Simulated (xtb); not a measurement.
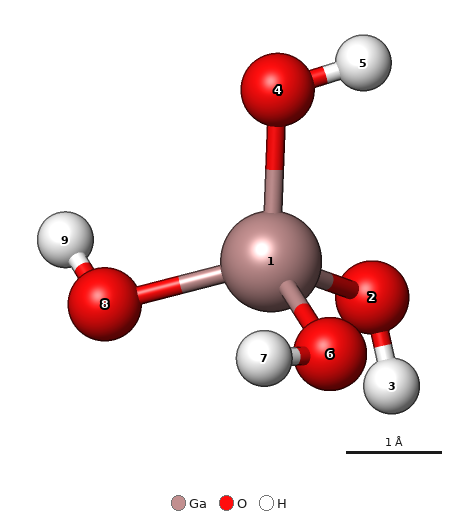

The structure as given in the input (ball-and-stick view, seen at a tilt; atoms are numbered from 1 in the order of the input). Sticks mark near contacts. Bond lengths as drawn: Ga–O 1.83 Å and H–O 0.95 Å.

**Run report: GaH$_{4}$O$_{4}$ (charge −1), geometry relaxation (part 1 of 5)**

GaH$_{4}$O$_{4}$, charge −1, SMILES [OH][Ga-]([OH])([OH])[OH], computed with GFN1-xTB (xtb 6.7.1).

The geometry comes from this level: GFN2-xTB.

The input (mol.xyz):
```
9
GaH4O4
Ga     0.001990    -0.002030     0.001370
O      0.025630     0.037340     1.827020
H     -0.827820     0.337460     2.130190
O      1.737430    -0.036880    -0.566670
H      2.239980     0.562700    -0.020960
O     -0.924730     1.466400    -0.565120
H     -1.197260     1.314630    -1.465890
O     -0.830980    -1.472530    -0.689270
H     -0.224230    -2.207100    -0.650660
```

File xtb.inp:
```
$chrg -1
$spin 0
$end
```

Launched with:
```bash
xtb --gfn 1 -I xtb.inp --ohess vtight -P 1 -- mol.xyz > xtb.out
```

What the program printed:
```
* xtb version 6.7.1
   ID    Z sym.   atoms
    1   31 Ga     1
    2    8 O      2, 4, 6, 8
    3    1 H      3, 5, 7, 9

           -------------------------------------------------
          |                Calculation Setup                |
           -------------------------------------------------

          program call               : xtb --gfn 1 -I xtb.inp --ohess vtight -P 1 -- mol.xyz
          coordinate file            : mol.xyz
          omp threads                :                     1

           -------------------------------------------------
          |                 G F N 1 - x T B                 |
           -------------------------------------------------

      * Hamiltonian:
        H0-scaling (s, p, d)           1.850000    2.250000    2.000000
        zeta-weighting                 0.000000
      * Dispersion:
        s8                             2.400000
        a1                             0.630000
        a2                             5.000000
        s9                             0.000000
      * Repulsion:
        kExp                           1.500000
        rExp                           1.000000
      * Coulomb:
        alpha                          2.000000
        third order                    atomic
        anisotropic                    false
      * Halogen bond correction:
        rad-scale                      1.300000
        damping                        0.440000

          ...................................................
          :                      SETUP                      :
          :.................................................:
          :  # basis functions                  34          :
          :  # atomic orbitals                  33          :
          :  # shells                           19          :
          :  # electrons                        32          :
          :  # halogen bonds                     0          :
          :  max. iterations                   250          :
          :  Hamiltonian                  GFN1-xTB          :
          :  restarted?                      false          :
          :  GBSA solvation                  false          :
          :  PC potential                    false          :
          :  electronic temp.          300.0000000     K    :
          :  accuracy                    1.0000000          :
          :  -> integral cutoff          0.2500000E+02      :
          :  -> integral neglect         0.1000000E-07      :
          :  -> SCF convergence          0.1000000E-05 Eh   :
          :  -> wf. convergence          0.2000000E-04 e    :
          :  Broyden damping             0.4000000          :
          :  net charge                         -1          :
          :  unpaired electrons                  0          :
          ...................................................

 iter      E             dE          RMSdq      gap      omega  full diag
   1    -22.6874387 -0.226874E+02  0.620E+00    7.48       0.0  T
   2    -22.7175475 -0.301088E-01  0.385E+00    8.04       1.0  T
   3    -22.7173653  0.182207E-03  0.112E+00    7.58       1.0  T
   4    -22.7216389 -0.427361E-02  0.117E-01    7.72       1.0  T
   5    -22.7217014 -0.625015E-04  0.310E-02    7.77       1.1  T
   6    -22.7217132 -0.118244E-04  0.278E-03    7.77      12.0  T
   7    -22.7217133 -0.874465E-07  0.279E-04    7.76     119.5  T
   8    -22.7217133 -0.320810E-11  0.129E-05    7.76    2588.7  T
   9    -22.7217133 -0.178346E-11  0.432E-06    7.76    7711.5  T

   *** convergence criteria satisfied after 9 iterations ***

         #    Occupation            Energy/Eh            Energy/eV
      -------------------------------------------------------------
         1        2.0000           -0.5159592             -14.0400
       ...           ...                  ...                  ...
        10        2.0000           -0.2925009              -7.9594
        11        2.0000           -0.2676070              -7.2820
        12        2.0000           -0.2674893              -7.2788
        13        2.0000           -0.2659009              -7.2355
        14        2.0000           -0.2482237              -6.7545
        15        2.0000           -0.2481835              -6.7534
        16        2.0000           -0.2480656              -6.7502 (HOMO)
        17                          0.0372844               1.0146 (LUMO)
        18                          0.0812146               2.2100
        19                          0.0884091               2.4057
        20                          0.0885142               2.4086
        21                          0.2085836               5.6758
       ...                                ...                  ...
        33                          0.9292510              25.2862
      -------------------------------------------------------------
                  HL-Gap            0.2853500 Eh            7.7648 eV
             Fermi-level           -0.1053906 Eh           -2.8678 eV

 SCC (total)                   0 d,  0 h,  0 min,  0.006 sec
 SCC setup                      ...        0 min,  0.000 sec (  1.185%)
 Dispersion                     ...        0 min,  0.000 sec (  0.464%)
 classical contributions        ...        0 min,  0.000 sec (  0.124%)
 integral evaluation            ...        0 min,  0.001 sec ( 23.106%)
 iterations                     ...        0 min,  0.002 sec ( 34.123%)
 molecular gradient             ...        0 min,  0.002 sec ( 38.776%)
 printout                       ...        0 min,  0.000 sec (  2.009%)

         :::::::::::::::::::::::::::::::::::::::::::::::::::::
         ::                     SUMMARY                     ::
         :::::::::::::::::::::::::::::::::::::::::::::::::::::
         :: total energy             -22.626702788571 Eh    ::
         :: gradient norm              0.016877343710 Eh/a0 ::
         :: HOMO-LUMO gap              7.764768906662 eV    ::
         ::.................................................::
         :: SCC energy               -22.721713298055 Eh    ::
         :: -> electrostatic           0.357896240993 Eh    ::
         :: repulsion energy           0.097160859351 Eh    ::
         :: dispersion energy         -0.002150349868 Eh    ::
         :: halogen bond corr.         0.000000000000 Eh    ::
         :: add. restraining           0.000000000000 Eh    ::
         :: total charge              -1.000000000000 e     ::
         :::::::::::::::::::::::::::::::::::::::::::::::::::::

      -----------------------------------------------------------
     |                   =====================                   |
     |                        A N C O P T                        |
     |                   =====================                   |
     |               Approximate Normal Coordinate               |
     |                Rational Function Optimizer                |
      -----------------------------------------------------------

          ...................................................
          :                      SETUP                      :
          :.................................................:
          :   optimization level         verytight          :
          :   max. optcycles                   200          :
          :   ANC micro-cycles                  20          :
          :   degrees of freedom                21          :
          :.................................................:
          :   RF solver                   davidson          :
          :   write xtbopt.log                true          :
          :   linear?                        false          :
          :   energy convergence         0.1000000E-06 Eh   :
          :   grad. convergence          0.2000000E-03 Eh/α :
          :   maximum RF displ.          1.0000000          :
          :   Hlow (freq-cutoff)         0.1000000E-01      :
          :   Hmax (freq-cutoff)         5.0000000          :
          :   S6 in model hess.         20.0000000          :
          ...................................................

generating ANC from exact Hessian ...
Using Lindh-Hessian (1995)
 Shifting diagonal of input Hessian by    3.0156312838822766E-003
 Lowest  eigenvalues of input Hessian
    0.000000    0.000000    0.000000    0.000000    0.000000    0.000000
    0.010000    0.013744    0.014862    0.017849    0.017922    0.034907
    0.035066    0.046401    0.048560    0.068978    0.136452    0.136925
 Highest eigenvalues
    0.920841    0.921910    1.299469    1.330767    1.332975    1.333664

........................................................................
.............................. CYCLE    1 ..............................
........................................................................

 iter      E             dE          RMSdq      gap      omega  full diag
   1    -22.7217133 -0.227217E+02  0.113E-06    7.76       0.0  T
   2    -22.7217133 -0.142109E-13  0.232E-07    7.76  100000.0  T
   3    -22.7217133 -0.213163E-13  0.813E-08    7.76  100000.0  T
     SCC iter.                  ...        0 min,  0.001 sec
     gradient                   ...        0 min,  0.002 sec
 * total energy  :   -22.6267028 Eh     change       -0.2309264E-12 Eh
   gradient norm :     0.0168773 Eh/α   predicted     0.0000000E+00 (-100.00%)
   displ. norm   :     0.0835894 α      lambda       -0.7511963E-03
   maximum displ.:     0.0558852 α      in ANC's #1, #10, #14, ...

........................................................................
.............................. CYCLE    2 ..............................
........................................................................

 iter      E             dE          RMSdq      gap      omega  full diag
   1    -22.7183275 -0.227183E+02  0.387E-02    7.64       0.0  T
   2    -22.7183289 -0.140824E-05  0.210E-02    7.65       1.6  T
   3    -22.7183289 -0.293497E-08  0.676E-03    7.65       4.9  T
   4    -22.7183289 -0.408903E-07  0.313E-04    7.65     106.3  T
   5    -22.7183289 -0.285159E-09  0.244E-05    7.65    1367.5  T
   6    -22.7183289 -0.380140E-12  0.122E-05    7.65    2743.2  T
     SCC iter.                  ...        0 min,  0.001 sec
     gradient                   ...        0 min,  0.002 sec
 * total energy  :   -22.6272910 Eh     change       -0.5882076E-03 Eh
   gradient norm :     0.0089271 Eh/α   predicted    -0.3782209E-03 ( -35.70%)
   displ. norm   :     0.1753399 α      lambda       -0.6868637E-03
   maximum displ.:     0.1500892 α      in ANC's #1, #8, #14, ...

........................................................................
.............................. CYCLE    3 ..............................
........................................................................

 iter      E             dE          RMSdq      gap      omega  full diag
   1    -22.7139249 -0.227139E+02  0.561E-02    7.46       0.0  T
   2    -22.7139269 -0.204199E-05  0.314E-02    7.46       1.1  T
   3    -22.7139269  0.298901E-07  0.839E-03    7.46       4.0  T
   4    -22.7139270 -0.929713E-07  0.122E-04    7.46     273.2  T
   5    -22.7139270 -0.970601E-11  0.475E-05    7.46     702.4  T
     SCC iter.                  ...        0 min,  0.001 sec
     gradient                   ...        0 min,  0.002 sec
 * total energy  :   -22.6276708 Eh     change       -0.3797545E-03 Eh
   gradient norm :     0.0079833 Eh/α   predicted    -0.3539888E-03 (  -6.78%)
   displ. norm   :     0.0738207 α      lambda       -0.9380450E-04
   maximum displ.:     0.0721034 α      in ANC's #1, #8, #14, ...

........................................................................
.............................. CYCLE    4 ..............................
........................................................................

 iter      E             dE          RMSdq      gap      omega  full diag
   1    -22.7141914 -0.227142E+02  0.892E-03    7.43       0.0  T
   2    -22.7141914 -0.650655E-07  0.490E-03    7.43       6.8  T
   3    -22.7141915 -0.110369E-07  0.929E-04    7.43      35.9  T
   4    -22.7141915 -0.642800E-09  0.296E-04    7.43     112.6  T
   5    -22.7141915 -0.199115E-09  0.552E-06    7.43    6039.1  T
   6    -22.7141915 -0.106581E-13  0.313E-06    7.43   10643.9  T
     SCC iter.                  ...        0 min,  0.001 sec
     gradient                   ...        0 min,  0.002 sec
 * total energy  :   -22.6277531 Eh     change       -0.8238778E-04 Eh
   gradient norm :     0.0057769 Eh/α   predicted    -0.4715676E-04 ( -42.76%)
   displ. norm   :     0.1465317 α      lambda       -0.1842879E-03
   maximum displ.:     0.1401660 α      in ANC's #1, #10, #8, ...

........................................................................
.............................. CYCLE    5 ..............................
........................................................................

 iter      E             dE          RMSdq      gap      omega  full diag
   1    -22.7154153 -0.227154E+02  0.139E-02    7.42       0.0  T
   2    -22.7154158 -0.461058E-06  0.595E-03    7.41       5.6  T
   3    -22.7154159 -0.544073E-07  0.178E-03    7.41      18.7  T
   4    -22.7154159 -0.382386E-08  0.592E-04    7.41      56.3  T
   5    -22.7154159 -0.237421E-09  0.520E-06    7.41    6406.9  T
   6    -22.7154159 -0.213163E-13  0.285E-06    7.41   11710.7  T
     SCC iter.                  ...        0 min,  0.001 sec
     gradient                   ...        0 min,  0.002 sec
 * total energy  :   -22.6279086 Eh     change       -0.1554727E-03 Eh
   gradient norm :     0.0020161 Eh/α   predicted    -0.9412100E-04 ( -39.46%)
   displ. norm   :     0.3146346 α      lambda       -0.2973229E-03
   maximum displ.:     0.2992279 α      in ANC's #1, #8, #10, ...

........................................................................
.............................. CYCLE    6 ..............................
........................................................................

 iter      E             dE          RMSdq      gap      omega  full diag
   1    -22.7134385 -0.227134E+02  0.266E-02    7.39       0.0  T
   2    -22.7134386 -0.153213E-06  0.154E-02    7.39       2.2  T
   3    -22.7134386 -0.136099E-07  0.173E-03    7.39      19.3  T
   4    -22.7134387 -0.654786E-08  0.558E-04    7.39      59.7  T
   5    -22.7134387 -0.852364E-09  0.145E-05    7.39    2304.9  T
   6    -22.7134387 -0.817124E-13  0.793E-06    7.39    4203.3  T
     SCC iter.                  ...        0 min,  0.001 sec
     gradient                   ...        0 min,  0.002 sec
 * total energy  :   -22.6281426 Eh     change       -0.2340244E-03 Eh
   gradient norm :     0.0082654 Eh/α   predicted    -0.1633824E-03 ( -30.19%)
   displ. norm   :     0.3599993 α      lambda       -0.2796056E-03
   maximum displ.:     0.3451935 α      in ANC's #1, #10, #8, ...
```

Cost: the xtb run behind this (9 atoms in its input) took 0.44 s on one thread of Arm Neoverse V1. The host was shared with other jobs, which can slow a run.
